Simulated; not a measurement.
**Run report: GaGe, single-point calculation**

The run: single-point calculation of GaGe (Pm-3m, 8 atoms in the cell). Method and program: DFT r2SCAN, scalar-relativistic, plane waves, PAW, no spin polarisation.

The structure was made by swapping elements on the sites of another compound; it need not be a known phase. It belongs to a series of runs on one base structure; here: caesium chloride type (Pm-3m, No. 221); cell x4. Figures and captions count atoms from 1; the log counts them from 0 in places.

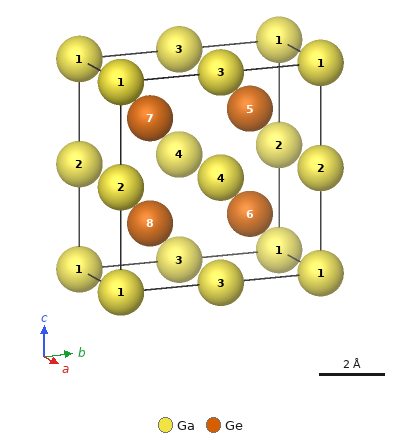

Fig. 1: The structure as given in the input (spheres-only view of the cell of the calculation, seen slightly off an axis; atoms are numbered from 1 in the order of the input).

## Input file
```yaml
crystal:
  lattice:
    - [0.0, -3.3287384843, 0.0]
    - [-6.6574769686, 0.0, 0.0]
    - [0.0, 0.0, -6.6574769686]
  atoms:
    - { symbol: Ga, position: [0.0, 0.0, 0.0] }
    - { symbol: Ga, position: [0.0, 0.0, 0.5] }
    - { symbol: Ga, position: [0.0, 0.5, 0.0] }
    - { symbol: Ga, position: [0.0, 0.5, 0.5] }
    - { symbol: Ge, position: [0.5, 0.75, 0.75] }
    - { symbol: Ge, position: [0.5, 0.75, 0.25] }
    - { symbol: Ge, position: [0.5, 0.25, 0.75] }
    - { symbol: Ge, position: [0.5, 0.25, 0.25] }
basis:
  ecutwfc: 500
kpoints:
  mp_grid: { grid: [8, 4, 4] }
hamiltonian:
  xc: r2scan
scf:
  occupations: { method: gaussian, width: 0.1 }
output:
  forces: true
  stress: true
  eigenvalues: true
```

Hardware: 1 thread of Intel Xeon (Granite Rapids), 192 GiB of memory available, shared host.

Command:
```bash
dft run input.yaml --threads 1 --pin off --max-ram 2560MiB --backend cpu --events-out ev --progress --plain --runs-dir out
```

## Log
```
Engine: dft, x86_64-unknown-linux-gnu
Pseudopotentials: kind: paw
Pseudopotential: Ga, paw, valence charge 13, recommended cutoff 500 eV (meta_gga), Ga.paw
Pseudopotential: Ge, paw, valence charge 14, recommended cutoff 500 eV (meta_gga), Ge.paw
Functional definition: r2SCAN
  parameter k0 = 0.174
  parameter k1 = 0.065
  parameter a1 = 4.9479
  exchange = r2scan_x(k0 = k0, k1 = k1, a1 = a1)
  correlation = r2scan_c
Crystal: 8 atoms, lattice volume = 147.536 Å³
Basis set: ecut = 500 eV, 3709 PW (Γ), exchange–correlation on 100×200×200 points (64 copies of the dense FFT grid, shifted against one another)
Bands: 65, of which v1, the nominal top of the filled ones, is band 54 counted from 1 (53 counted from 0)
Symmetry: 64 space group operations
Space group: Pm-3m (ITA 221), of the structure as read, at distance tolerance 5.3e-5 Å
k-points: 30 of 128
Non-local potential: Ga, projectors of the file, l = 0: 2, l = 1: 2, l = 2: 3, l = 3: 1
Non-local potential: Ge, projectors of the file, l = 0: 2, l = 1: 2, l = 2: 3, l = 3: 1
PAW form: soft (Blöchl's): semilocal exchange-correlation on the pseudo side does not see the compensation charge
PAW frozen core: Ga, regenerated for the run's functional (the file was generated under x = pbe(κ = 0.804, μ = 0.2195149727645171), c = pbe(β = 0.06672455060314922))
PAW frozen core: Ge, regenerated for the run's functional (the file was generated under x = pbe(κ = 0.804, μ = 0.2195149727645171), c = pbe(β = 0.06672455060314922))
PAW one-centre angular grid: Ga, 590 points (default); XC on 160 Gauss nodes
PAW one-centre angular grid: Ge, 590 points (default); XC on 160 Gauss nodes
Initial density: superposition of atomic densities (neutral atoms: chi_scale 0, normalization atom), corrected by the library's trained network
Initial wavefunctions: pseudopotential atomic-orbital guess
Functional: x = r2scan, c = r2scan; τ floored in thin density (d = 2e-4 eV/Å³)
SCF iter   1: F=—  HF=-32369.701732 eV  |F-HF|=—  |Δ(HF+E_count)|=         —  Δρ=9.01e-3  dr2=4.52e-2  dr2_τ=2.97e-3  ethr=1.77e-3  ⟨swp⟩=5.3  Hψ=6415  notcnv=0  defer=14
preconditioner: auto → Kerker (q_TF=auto, 2.590 Å⁻¹)  [metal: Δε(μ)=0.087 eV  Ē_g=19.818 eV  σ=0.100 eV  W_gap=0.46  n_scr=38 (ndim 8)  ℏωp=31.8 eV  f_vac=0.000  D(μ)=3.92/eV (n_scr^D=30)]
SCF iter   2: F=—  HF=-32369.734525 eV  |F-HF|=—  |Δ(HF+E_count)|=   3.28e-2  Δρ=2.11e-3  dr2=3.23e-3  dr2_τ=1.72e-4  ethr=4.18e-5  ⟨swp⟩=2.0  Hψ=4080  notcnv=0  defer=120
SCF iter   3: F=—  HF=-32369.735251 eV  |F-HF|=—  |Δ(HF+E_count)|=   7.26e-4  Δρ=1.76e-3  dr2=2.33e-3  dr2_τ=1.81e-5  ethr=2.99e-6  ⟨swp⟩=2.0  Hψ=2842  notcnv=0  defer=120
SCF iter   4: F=—  HF=-32369.736330 eV  |F-HF|=—  |Δ(HF+E_count)|=   1.08e-3  Δρ=5.26e-4  dr2=3.98e-4  dr2_τ=6.19e-6  ethr=2.16e-6  ⟨swp⟩=3.0  Hψ=3510  notcnv=0  defer=120
SCF iter   5: F=—  HF=-32369.736453 eV  |F-HF|=—  |Δ(HF+E_count)|=   1.22e-4  Δρ=2.30e-4  dr2=8.30e-5  dr2_τ=4.57e-7  ethr=3.68e-7  ⟨swp⟩=2.0  Hψ=3449  notcnv=0  defer=120
SCF iter   6: F=—  HF=-32369.736509 eV  |F-HF|=—  |Δ(HF+E_count)|=   5.57e-5  Δρ=8.64e-5  dr2=1.41e-5  dr2_τ=5.43e-8  ethr=7.69e-8  ⟨swp⟩=2.0  Hψ=2849  notcnv=0  defer=120
SCF iter   7: F=—  HF=-32369.736527 eV  |F-HF|=—  |Δ(HF+E_count)|=   1.86e-5  Δρ=1.17e-5  dr2=1.80e-7  dr2_τ=1.08e-9  ethr=1.30e-8  ⟨swp⟩=2.1  Hψ=2798  notcnv=0  defer=120
SCF iter   8: F=-32369.736528 eV  HF=-32369.736528 eV  |F-HF|=1.01e-8  |Δ(HF+E_count)|=   4.67e-7  Δρ=2.40e-6  dr2=8.02e-9  dr2_τ=7.25e-11  ethr=9.26e-11  ⟨swp⟩=8.6  Hψ=7927  notcnv=0
SCF 1 converged in 8 iterations: F = -32369.736528 eV  dr2 = 8.02e-9
  greatest PAW one-centre occupation: 0.998 electrons in one spin orbital (limit 2), on the Ge atom at site 7 (counted from 0), in its partial waves of l = 2
```

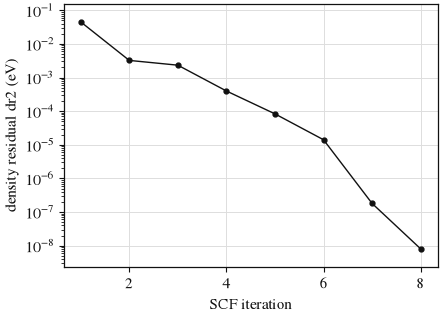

Fig. 2: Convergence of the self-consistent field: density residual dr2 against the SCF iteration. The residual falls at every step.

```
SCF converged after 8 iterations
Free energy (F): -32369.736528 eV
Harris-Foulkes:  -32369.736528 eV  (|F-HF|=1.01e-8)
Internal energy: -32369.719409 eV  (E = F + TS)
E sigma→0 (E₀):  -32369.727969 eV
Entropy (-TS):   -0.017118 eV (-2.140 meV/atom)
Fermi energy:    10.544454 eV
--- Per-component energies (eV) ---
  E_band       = -629.360452
  E_kinetic    = 896.874605
  E_local      = -15519.244805  (includes V_loc(G=0)·N_el)
  E_nonlocal   = 3362.107031
  E_hartree    = 7030.479773
  E_xc         = -526.309997
  E_vxc        = -512.765278  (∫ρ·V_xc dr)
  E_paw        = -16121.363124  (= ΣΔE_a)
  E_vpaw       = -2947.056984  (= ΣTr[D̂ρ^β])
  E_aug_tail   = -0.000075  (compensation charges beyond the density's cutoff)
  E_vtau       = 29.773387  (kinetic-family band-sum trace: ∫τ·v_τ [+ j·A + Jᵃ·Aᵃ] dr)
  E_ewald      = -11485.307475
  E_core_change = -6.955342  (= ΣΔE_core)
  E_smearing   = -0.017118  (= −TS)
  E_closure    = 0.000000  (closes the sum)
  Σ components = -32369.736528   (vs F -32369.736528, Δ=0.00e0)
--- Forces (eV/Å), atoms counted from 1 ---
  atom   1  Ga    -0.00000000     0.00000000     0.00000000
  atom   2  Ga     0.00000000     0.00000000    -0.00000000
  atom   3  Ga    -0.00000000    -0.00000000     0.00000000
  atom   4  Ga    -0.00000000    -0.00000000    -0.00000000
  atom   5  Ge     0.00000000     0.00000000     0.00000000
  atom   6  Ge     0.00000000    -0.00000000     0.00000000
  atom   7  Ge     0.00000000    -0.00000000     0.00000000
  atom   8  Ge     0.00000000     0.00000000    -0.00000000
  max |Σ_I F_I| component: 5.01e-26 eV/Å
--- Stress (GPa, compression-positive) ---
        0.342148      -0.000000       0.000000
        0.000000       0.342148       0.000000
       -0.000000       0.000000       0.342148
  P = ⅓ Tr σ = 0.3421 GPa (3.421 kbar)
--- Band table (eV; the first three rows and the last of 30) ---
  k-point 0: bands = ["-14.8048", "-14.8048", "-14.8023", "-14.8023", "-14.8017", "-14.7847", "-14.7839", "-14.7839", "-14.7839", "-14.7839", "-14.7832", "-14.7832", "-14.7722", "-14.7722", "-14.7722", "-14.7705", "-14.7705", "-14.7682", "-14.7682", "-14.7469", "-4.8333", "-4.7816", "-4.7816", "-4.7731", "-4.7731", "-4.7291", "-4.7229", "-4.7229", "-4.7229", "-4.7229", "-4.7081", "-4.7081", "-4.6970", "-4.6970", "-4.6756", "-4.6756", "-4.6756", "-4.6733", "-4.6733", "-4.6197", "-2.4363", "0.4551", "0.4551", "2.0514", "2.0514", "3.0899", "5.6348", "5.6348", "5.7291", "10.5417", "11.0302", "11.0302", "11.0302", "13.9875", "13.9875", "13.9875", "13.9875", "15.1925", "15.1925", "15.3920", "15.5748", "15.5748", "15.7809", "15.7809", "15.7809"]
  k-point 1: bands = ["-14.8044", "-14.8027", "-14.7994", "-14.7991", "-14.7985", "-14.7865", "-14.7862", "-14.7838", "-14.7833", "-14.7822", "-14.7822", "-14.7813", "-14.7739", "-14.7739", "-14.7735", "-14.7723", "-14.7719", "-14.7707", "-14.7663", "-14.7511", "-4.8185", "-4.7804", "-4.7744", "-4.7686", "-4.7632", "-4.7405", "-4.7330", "-4.7207", "-4.7161", "-4.7161", "-4.7103", "-4.7089", "-4.7030", "-4.6888", "-4.6826", "-4.6826", "-4.6784", "-4.6752", "-4.6736", "-4.6332", "-2.2162", "-0.5015", "0.6834", "2.2762", "2.3451", "3.4359", "4.0890", "6.8005", "7.7182", "8.3678", "11.2681", "11.2681", "11.7228", "12.0963", "12.9317", "13.0586", "13.0586", "13.9589", "14.1447", "15.1154", "15.9957", "16.2200", "16.5416", "17.0823", "17.0823"]
  k-point 2: bands = ["-14.8035", "-14.8035", "-14.7929", "-14.7929", "-14.7911", "-14.7911", "-14.7865", "-14.7865", "-14.7835", "-14.7835", "-14.7780", "-14.7780", "-14.7780", "-14.7780", "-14.7768", "-14.7768", "-14.7713", "-14.7713", "-14.7599", "-14.7599", "-4.7809", "-4.7809", "-4.7774", "-4.7774", "-4.7451", "-4.7451", "-4.7381", "-4.7381", "-4.7155", "-4.7155", "-4.6994", "-4.6994", "-4.6994", "-4.6994", "-4.6908", "-4.6908", "-4.6744", "-4.6744", "-4.6637", "-4.6637", "-1.5592", "-1.5592", "1.3460", "1.3460", "2.9537", "2.9537", "5.7510", "5.7510", "9.0498", "9.0498", "10.1634", "10.1634", "11.9668", "11.9668", "11.9668", "11.9668", "12.9167", "12.9167", "14.5755", "14.5755", "16.6128", "16.6128", "16.8196", "16.8196", "17.5039"]
  k-point 29: bands = ["-14.7925", "-14.7925", "-14.7925", "-14.7925", "-14.7910", "-14.7910", "-14.7910", "-14.7910", "-14.7837", "-14.7837", "-14.7837", "-14.7837", "-14.7747", "-14.7747", "-14.7747", "-14.7747", "-14.7567", "-14.7567", "-14.7567", "-14.7567", "-4.7750", "-4.7750", "-4.7750", "-4.7750", "-4.7537", "-4.7537", "-4.7537", "-4.7537", "-4.7206", "-4.7206", "-4.7206", "-4.7206", "-4.6982", "-4.6982", "-4.6982", "-4.6982", "-4.6510", "-4.6510", "-4.6510", "-4.6510", "2.1781", "2.1781", "2.1781", "2.1781", "3.8648", "3.8648", "3.8648", "3.8648", "9.3088", "9.3088", "9.3088", "9.3088", "10.4090", "10.4090", "10.4090", "10.4090", "10.6366", "10.6366", "10.6366", "10.6366", "11.9879", "11.9879", "11.9879", "11.9879", "17.2105"]
```

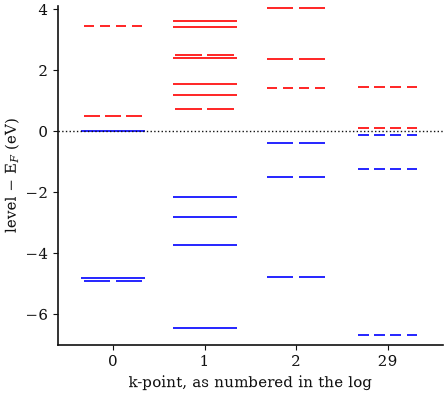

Fig. 3: Kohn–Sham levels near the Fermi level (dotted) at the few k-points that the log prints; levels within 0.02 eV of each other stand side by side. The system is metallic on the full mesh.

## Results in brief

- outcome: converged
- space group (tolerance 0.01 Å): Pm-3m (221)
- electrons treated: 108
- free energy: −32369.7365 eV
- Fermi energy: 10.544 eV
- gap on the k-point mesh: none (metallic)
- pressure: 0.34 GPa
- largest force (length of the vector): under 0.001 eV/Å
- wall time: 17 s
- peak memory: 0.84 GiB
